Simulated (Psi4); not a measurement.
C$_{3}$H$_{4}$Ga: single-point calculation

C$_{3}$H$_{4}$Ga, multiplicity 2, computed with PBE0/def2-TZVP, UKS, dispersion D4 (Psi4 1.11).

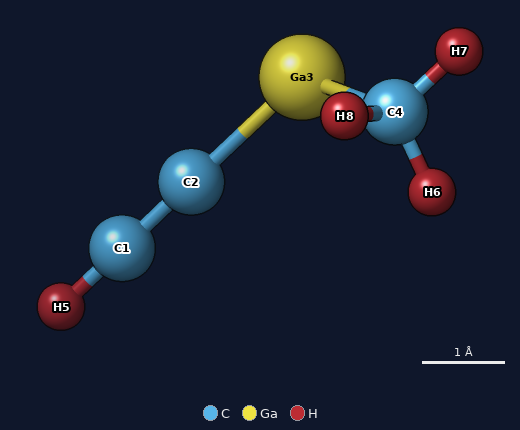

*The structure as given in the input (ball-and-stick view, seen at a tilt; atoms are numbered from 1 in the order of the input). Sticks mark near contacts.*

## Results in brief

| quantity | value |
| --- | --- |
| outcome | converged |
| total energy | −2041.121837 hartree |
| dispersion energy | −0.004409 hartree |
| basis functions | 165 |
| ⟨S²⟩ | 0.752 |
| dipole moment | 0.69 D |
| hardware | 1 thread of Intel Xeon @ 2.50GHz (Skylake/Cascade Lake), 160 GiB of memory available, shared host |
| wall time | 24 s |
| peak memory | 0.95 GiB |

## The input (input.dat)
```
memory 1.6 GB

molecule geom {
  0 2
  C      1.498700     0.816800    -2.138700
  C      0.950000     0.745200    -1.062800
  Ga     0.068800     0.611200     0.643700
  C     -1.036100    -0.972500     0.966400
  H      1.983700     0.883100    -3.086100
  H     -0.451400    -1.877200     0.782100
  H     -1.435200    -1.006300     1.980000
  H     -1.871000    -0.983500     0.260000
  symmetry c1
}

set globals {
  reference uks
}

E, wfn = energy('pbe0-d4/def2-TZVP', return_wfn=True)
print_variables()
```

Run as:
```bash
psi4 input.dat output.dat -n 1
```

## The program's output
```
Psi4 1.11 release

   => Loading Basis Set <=

    Name: DEF2-TZVP
    Role: ORBITAL
    Keyword: BASIS

   => PBE0-D4(BJ,EEQ)ATM: Empirical Dispersion <=

        a1 =       0.400856
        a2 =       5.029288
       alp =      16.000000
        s6 =       1.000000
        s8 =       1.200655
        s9 =       1.000000
        ga =       3.000000
        gc =       2.000000
        wf =       6.000000

         ---------------------------------------------------------
                                   SCF
                              UKS Reference
                        1 Threads,   1525 MiB Core
         ---------------------------------------------------------

  ==> Geometry <==

    Molecular point group: c1
    Full point group: C1

    Geometry (in Angstrom), charge = 0, multiplicity = 2:

       Center              X                  Y                   Z               Mass
    ------------   -----------------  -----------------  -----------------  -----------------
         C            1.316008463715     0.392833527110    -2.299145966167    12.000000000000
         C            0.767308463715     0.321233527110    -1.223245966167    12.000000000000
         GA          -0.113891536285     0.187233527110     0.483254033833    68.925573500000
         C           -1.218791536285    -1.396466472890     0.805954033833    12.000000000000
         H            1.801008463715     0.459133527110    -3.246545966167     1.007825032230
         H           -0.634091536285    -2.301166472890     0.621654033833     1.007825032230
         H           -1.617891536285    -1.430266472890     1.819554033833     1.007825032230
         H           -2.053691536285    -1.407466472890     0.099554033833     1.007825032230

  Running in c1 symmetry.

  Rotational constants: A =      0.48902  B =      0.09244  C =      0.07887 [cm^-1]
  Rotational constants: A =  14660.31740  B =   2771.22633  C =   2364.57839 [MHz]
  Nuclear repulsion =  201.198266779721109

  Charge       = 0
  Multiplicity = 2
  Electrons    = 53
  Nalpha       = 27
  Nbeta        = 26

  ==> Algorithm <==

  SCF Algorithm Type is DF.
  DIIS enabled.
  MOM disabled.
  Fractional occupation disabled.
  Guess Type is SAD.
  Energy threshold   = 1.00e-06
  Density threshold  = 1.00e-06
  Integral threshold = 1.00e-12

  ==> Primary Basis <==

  Basis Set: DEF2-TZVP
    Blend: DEF2-TZVP
    Number of shells: 65
    Number of basis functions: 165
    Number of Cartesian functions: 187
    Spherical Harmonics?: true
    Max angular momentum: 3

  ==> DFT Potential <==

   => LibXC <=

    Version 7.1.2

   => Composite Functional: PBE0-D4BJEEQATM <=

    PBE0-d4bjeeqatm Hyb-GGA Exchange-Correlation Functional

    Deriv               =              1
    GGA                 =           TRUE
    Meta                =          FALSE

    Exchange Hybrid     =           TRUE
    MP2 Hybrid          =          FALSE

   => Exchange Functionals <=

    0.7500   Perdew, Burke & Ernzerhof

   => Exact (HF) Exchange <=

    0.2500               HF

   => Correlation Functionals <=

    1.0000   Perdew, Burke & Ernzerhof

   => LibXC Density Thresholds  <==

    XC_HYB_GGA_XC_PBEH:  1.00E-15

   => Molecular Quadrature <=

    Radial Scheme          =       TREUTLER
    Pruning Scheme         =           NONE
    Nuclear Scheme         =       TREUTLER

    Blocking Scheme        =         OCTREE
    BS radius alpha        =              1
    Pruning alpha          =              1
    Radial Points          =             75
    Spherical Points       =            302
    Total Points           =         173606
    Total Blocks           =           1348
    Max Points             =            256
    Max Functions          =            160
    Weights Tolerance      =       1.00E-15

   => Loading Basis Set <=

    Name: (DEF2-TZVP AUX)
    Role: JKFIT
    Keyword: DF_BASIS_SCF

  ==> Integral Setup <==

  DFHelper Memory: AOs need 0.119 GiB; user supplied 0.529 GiB.
  SCF_SUBTYPE=INCORE selected. In-core MEM_DF algorithm will be used.
  Using in-core AOs.

  ==> MemDFJK: Density-Fitted J/K Matrices <==

    J tasked:                   Yes
    K tasked:                   Yes
    wK tasked:                   No
    Memory [MiB]:               541
    Algorithm:                 Core
    Schwarz Cutoff:           1E-12
    Mask sparsity (%):       4.0331
    Fitting Condition:        1E-10

   => Auxiliary Basis Set <=

  Basis Set: (DEF2-TZVP AUX)
    Blend: DEF2-UNIVERSAL-JKFIT
    Number of shells: 159
    Number of basis functions: 563
    Number of Cartesian functions: 718
    Spherical Harmonics?: true
    Max angular momentum: 5

  Cached 100.0% of DFT collocation blocks in 0.589 [GiB].

  Minimum eigenvalue in the overlap matrix is 2.4421351283E-05.
  Reciprocal condition number of the overlap matrix is 3.5081500234E-06.
    Using symmetric orthogonalization.

  ==> Pre-Iterations <==

  SCF Guess: Superposition of Atomic Densities via on-the-fly atomic UHF (no occupation information).

   -------------------------
    Irrep   Nso     Nmo
   -------------------------
     A        165     165
   -------------------------
    Total     165     165
   -------------------------

  ==> Iterations <==

                           Total Energy        Delta E     RMS |[F,P]|

   @DF-UKS iter SAD: -2037.12301081474720   -2.03712e+03   0.00000e+00
   @DF-UKS iter   1: -2039.10220721142900   -1.97920e+00   1.98099e-02 DIIS/ADIIS
   @DF-UKS iter   2: -1987.76158373430144    5.13406e+01   6.41533e-02 DIIS/ADIIS
   @DF-UKS iter   3: -2040.54271437708144   -5.27811e+01   9.15147e-03 DIIS/ADIIS
   @DF-UKS iter   4: -2040.85902140321491   -3.16307e-01   4.11800e-03 DIIS/ADIIS
   @DF-UKS iter   5: -2041.09721224448026   -2.38191e-01   1.36654e-03 DIIS/ADIIS
   @DF-UKS iter   6: -2041.11634491725067   -1.91327e-02   6.06521e-04 DIIS/ADIIS
   @DF-UKS iter   7: -2041.12165050960516   -5.30559e-03   1.00648e-04 DIIS/ADIIS
   @DF-UKS iter   8: -2041.12182980003536   -1.79290e-04   1.71785e-05 DIIS
   @DF-UKS iter   9: -2041.12183458151935   -4.78148e-06   1.02114e-05 DIIS
   @DF-UKS iter  10: -2041.12183638226952   -1.80075e-06   3.19292e-06 DIIS
   @DF-UKS iter  11: -2041.12183659050902   -2.08239e-07   6.18264e-07 DIIS
  Energy and wave function converged.

  ==> Post-Iterations <==

   Electrons on quadrature grid:
      Nalpha   =   26.9999940294 ; deviation = -5.971e-06
      Nbeta    =   25.9999942145 ; deviation = -5.786e-06
      Ntotal   =   52.9999882439 ; deviation = -1.176e-05

   @Spin Contamination Metric:   2.425559346E-03
   @S^2 Expected:                7.500000000E-01
   @S^2 Observed:                7.524255593E-01
   @S   Expected:                5.000000000E-01
   @S   Observed:                5.000000000E-01

    Orbital Energies [Eh]
    ---------------------

    Alpha Occupied:

       1A   -372.900020     2A    -46.045311     3A    -40.759807
       4A    -40.757410     5A    -40.755728     6A    -10.222710
       7A    -10.215257     8A    -10.211539     9A     -5.557964
      10A     -3.830250    11A     -3.822997    12A     -3.818748
      13A     -0.858381    14A     -0.854166    15A     -0.852722
      16A     -0.851380    17A     -0.847398    18A     -0.761057
      19A     -0.710716    20A     -0.555601    21A     -0.465049
      22A     -0.418735    23A     -0.416911    24A     -0.337567
      25A     -0.300842    26A     -0.300297    27A     -0.200882

    Alpha Virtual:

      28A     -0.064292    29A      0.017992    30A      0.058463
      31A      0.063217    32A      0.070949    33A      0.090605
      34A      0.105382    35A      0.117315    36A      0.127566
      37A      0.163543    38A      0.174529    39A      0.204902
      40A      0.209766    41A      0.216195    42A      0.231752
      43A      0.242990    44A      0.259208    45A      0.275909
      46A      0.277245    47A      0.298320    48A      0.337796
      49A      0.354777    50A      0.374178    51A      0.383713
      52A      0.404508    53A      0.412781    54A      0.434321
      55A      0.453369    56A      0.471597    57A      0.481384
      58A      0.507923    59A      0.609215    60A      0.616131
      61A      0.638487    62A      0.648255    63A      0.679179
      64A      0.714060    65A      0.747737    66A      0.773564
      67A      0.812016    68A      0.825507    69A      0.856925
      70A      0.858364    71A      0.894654    72A      0.900084
      73A      0.901829    74A      0.931304    75A      0.968555
      76A      0.988422    77A      0.996082    78A      1.037611
      79A      1.089661    80A      1.100179    81A      1.130603
      82A      1.152459    83A      1.231752    84A      1.234500
      85A      1.243223    86A      1.328035    87A      1.418585
      88A      1.466879    89A      1.486025    90A      1.498821
      91A      1.531581    92A      1.567862    93A      1.573349
      94A      1.611593    95A      1.641085    96A      1.656317
      97A      1.664350    98A      1.714666    99A      1.813489
     100A      1.946233   101A      1.960842   102A      2.012989
     103A      2.034839   104A      2.080045   105A      2.130071
     106A      2.207923   107A      2.239323   108A      2.304807
     109A      2.318303   110A      2.341468   111A      2.346079
     112A      2.398038   113A      2.399647   114A      2.453930
     115A      2.470885   116A      2.537585   117A      2.544983
     118A      2.552728   119A      2.554657   120A      2.577108
     121A      2.586007   122A      2.608094   123A      2.676790
     124A      2.718010   125A      2.820597   126A      2.861766
     127A      2.902662   128A      2.932237   129A      2.951209
     130A      2.951951   131A      3.015711   132A      3.018031
     133A      3.081921   134A      3.115985   135A      3.134028
     136A      3.137785   137A      3.170743   138A      3.197643
     139A      3.279006   140A      3.285290   141A      3.323264
     142A      3.339256   143A      3.395419   144A      3.439302
     145A      3.538762   146A      3.585374   147A      3.590146
     148A      3.642882   149A      3.643825   150A      3.694011
     151A      3.751139   152A      3.790166   153A      4.235125
     154A      4.253178   155A      4.259535   156A      4.365998
     157A      4.530655   158A      4.651290   159A      4.677521
     160A      4.799877   161A      5.308908   162A      5.888364
     163A     22.241573   164A     22.375916   165A     22.994324

    Beta Occupied:

       1A   -372.898893     2A    -46.044832     3A    -40.759633
       4A    -40.756129     5A    -40.755217     6A    -10.221734
       7A    -10.212280     8A    -10.210095     9A     -5.556009
      10A     -3.828849    11A     -3.819656    12A     -3.818227
      13A     -0.855598    14A     -0.850782    15A     -0.850031
      16A     -0.849466    17A     -0.844065    18A     -0.758450
      19A     -0.704122    20A     -0.552851    21A     -0.451028
      22A     -0.414521    23A     -0.413786    24A     -0.322288
      25A     -0.299041    26A     -0.293352

    Beta Virtual:

      27A     -0.084795    28A     -0.047771    29A      0.026018
      30A      0.066354    31A      0.070363    32A      0.082462
      33A      0.092679    34A      0.118762    35A      0.120059
      36A      0.135370    37A      0.175202    38A      0.188338
      39A      0.210422    40A      0.218021    41A      0.228901
      42A      0.247859    43A      0.256059    44A      0.266865
      45A      0.285330    46A      0.285867    47A      0.312109
      48A      0.349531    49A      0.364300    50A      0.385295
      51A      0.389309    52A      0.407858    53A      0.417539
      54A      0.438665    55A      0.466353    56A      0.475912
      57A      0.487050    58A      0.516663    59A      0.611941
      60A      0.619843    61A      0.644756    62A      0.652932
      63A      0.684537    64A      0.720492    65A      0.755580
      66A      0.783313    67A      0.825997    68A      0.831540
      69A      0.864679    70A      0.881955    71A      0.911019
      72A      0.913909    73A      0.924536    74A      0.941206
      75A      0.983183    76A      0.996213    77A      1.002392
      78A      1.052105    79A      1.105148    80A      1.114969
      81A      1.145068    82A      1.164381    83A      1.245772
      84A      1.248785    85A      1.263066    86A      1.329790
      87A      1.433087    88A      1.469062    89A      1.490535
      90A      1.501860    91A      1.532443    92A      1.572507
      93A      1.575318    94A      1.615754    95A      1.644254
      96A      1.658498    97A      1.666732    98A      1.720912
      99A      1.821379   100A      1.949379   101A      1.963940
     102A      2.017637   103A      2.037354   104A      2.082854
     105A      2.136100   106A      2.215530   107A      2.251336
     108A      2.309648   109A      2.323279   110A      2.352381
     111A      2.356615   112A      2.401737   113A      2.407663
     114A      2.460646   115A      2.476623   116A      2.541329
     117A      2.546889   118A      2.556871   119A      2.559875
     120A      2.580694   121A      2.588946   122A      2.611508
     123A      2.683650   124A      2.720640   125A      2.822212
     126A      2.867643   127A      2.907296   128A      2.934716
     129A      2.953375   130A      2.954064   131A      3.018874
     132A      3.021287   133A      3.087494   134A      3.122367
     135A      3.138073   136A      3.142731   137A      3.174896
     138A      3.203985   139A      3.284880   140A      3.292850
     141A      3.331208   142A      3.342839   143A      3.400862
     144A      3.444363   145A      3.545622   146A      3.591907
     147A      3.596614   148A      3.645623   149A      3.649853
     150A      3.702246   151A      3.753399   152A      3.794325
     153A      4.237790   154A      4.256375   155A      4.262988
     156A      4.369639   157A      4.535626   158A      4.652872
     159A      4.680870   160A      4.802647   161A      5.310845
     162A      5.892753   163A     22.244375   164A     22.377243
     165A     22.996083

    Final Occupation by Irrep:
              A
    DOCC [    26 ]
    SOCC [     1 ]
    NA   [    27 ]
    NB   [    26 ]

  @DF-UKS Final Energy: -2041.12183659050902

   => Energetics <=

    Nuclear Repulsion Energy =            201.1982667797211093
    One-Electron Energy =               -3240.6429989306616335
    Two-Electron Energy =                1068.1132289569327440
    DFT Exchange-Correlation Energy =     -69.7859242495187857
    Empirical Dispersion Energy =          -0.0044091469824765
    VV10 Nonlocal Energy =                  0.0000000000000000
    Total Energy =                      -2041.1218365905090195

  UHF NO Occupations:
  HONO-2 :   25  A 1.9997650
  HONO-1 :   26  A 1.9993527
  HONO-0 :   27  A 1.0000000
  LUNO+0 :   28  A 0.0006473
  LUNO+1 :   29  A 0.0002350
  LUNO+2 :   30  A 0.0001532
  LUNO+3 :   31  A 0.0000639

Computation Completed

Properties will be evaluated at   0.000000,   0.000000,   0.000000 [a0]

Properties computed using the SCF density matrix

 Multipole Moments:

 ------------------------------------------------------------------------------------
     Multipole            Electronic (a.u.)      Nuclear  (a.u.)        Total (a.u.)
 ------------------------------------------------------------------------------------

 L = 1.  Multiply by 2.5417464519 to convert [e a0] to [Debye]
 Dipole X            :          1.4501207           -1.6027739           -0.1526532
 Dipole Y            :          5.3889818           -5.6123412           -0.2233594
 Dipole Z            :          3.8594423           -3.8239292            0.0355131
 Magnitude           :                                                    0.2728618

 ------------------------------------------------------------------------------------

	total time  =         22 seconds =       0.37 minutes

  Variable Map:
  ----------------------------------------------------------------------------
  "CURRENT ENERGY"                                  =>   -2041.121836590509
  "CURRENT REFERENCE ENERGY"                        =>   -2041.121836590509
  "DD SOLVATION ENERGY"                             =>       0.000000000000
  "DFT FUNCTIONAL TOTAL ENERGY"                     =>   -2041.117427443527
  "DFT TOTAL ENERGY"                                =>   -2041.121836590509
  "DFT VV10 ENERGY"                                 =>       0.000000000000
  "DFT XC ENERGY"                                   =>     -69.785924249519
  "DISPERSION CORRECTION ENERGY"                    =>      -0.004409146982
  "GRID ELECTRONS ALPHA"                            =>      26.999994029431
  "GRID ELECTRONS BETA"                             =>      25.999994214484
  "GRID ELECTRONS TOTAL"                            =>      52.999988243915
  "NUCLEAR REPULSION ENERGY"                        =>     201.198266779721
  "ONE-ELECTRON ENERGY"                             =>   -3240.642998930662
  "PBE0-D4(BJ,EEQ)ATM DISPERSION CORRECTION ENERGY" =>      -0.004409146982
  "PCM POLARIZATION ENERGY"                         =>       0.000000000000
  "PE ENERGY"                                       =>       0.000000000000
  "SCF ITERATION ENERGY"                            =>   -2041.121836590509
  "SCF ITERATIONS"                                  =>      11.000000000000
  "SCF TOTAL ENERGY"                                =>   -2041.121836590509
  "TWO-ELECTRON ENERGY"                             =>    1068.113228956933
  "XC GRID RADIAL POINTS"                           =>      75.000000000000
  "XC GRID SPHERICAL POINTS"                        =>     302.000000000000
  "XC GRID TOTAL POINTS"                            =>  173606.000000000000

  Array Variable Map:
  ----------------------------------------------------------------------------
  "CURRENT DIPOLE"                                  =>      -0.152653191159 ... 0.035513071285 1 by 3
  "SCF DIPOLE"                                      =>      -0.152653191159 ... 0.035513071285 1 by 3
  "SCF TOTAL ENERGIES"                              =>   -2037.123010814747 ... -2041.121836590509 1 by 12

    Psi4 run time: 0:00:22.30
```
